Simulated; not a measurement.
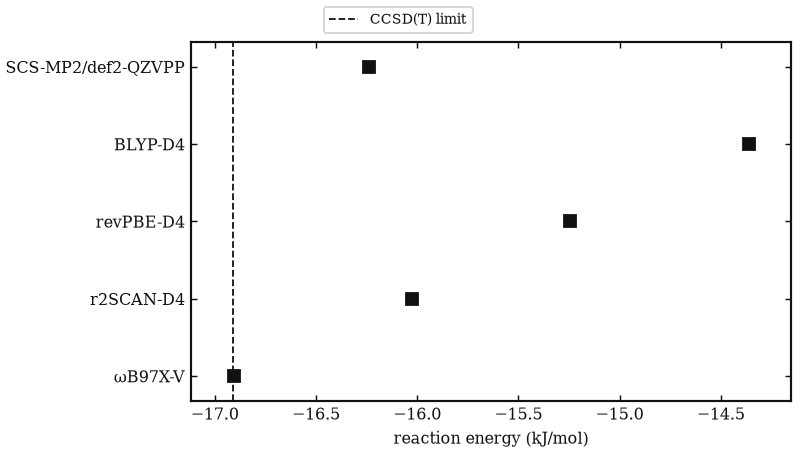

Electronic reaction energy of AlN₂H₄F ([NH2][Al]([NH2])[F]) + SiPH₄F (F[SiH2]P) → AlPNH₄F ([NH2][Al]([F])[PH2]) + SiNH₄F (N[SiH2]F) (SMILES in brackets) at several levels (functionals in def2-TZVPP unless a basis is named), isolated molecules at PBE0-D4 triple-zeta geometries, minima by their frequencies, no zero-point or thermal terms. The line is frozen-core CCSD(T) at the basis limit (MP2 extrapolated from triple and quadruple zeta, plus CCSD(T) less MP2 in a smaller set). The distance of SCS-MP2/def2-QZVPP to the limit includes basis error.

Q: Which level comes closest to the line (CCSD(T) limit), and which misses most?

A: Closest ωB97X-V (−16.9 kJ/mol), against −16.9 kJ/mol; farthest BLYP-D4 (−14.4 kJ/mol).

Q: Give the values.

A:
```
             level  kJ/mol  less CCSD(T) limit
SCS-MP2/def2-QZVPP   −16.2                 0.7
           BLYP-D4   −14.4                 2.6
         revPBE-D4   −15.2                 1.7
         r2SCAN-D4   −16.0                 0.9
           ωB97X-V   −16.9                 0.0
     CCSD(T) limit   −16.9                 0.0
```
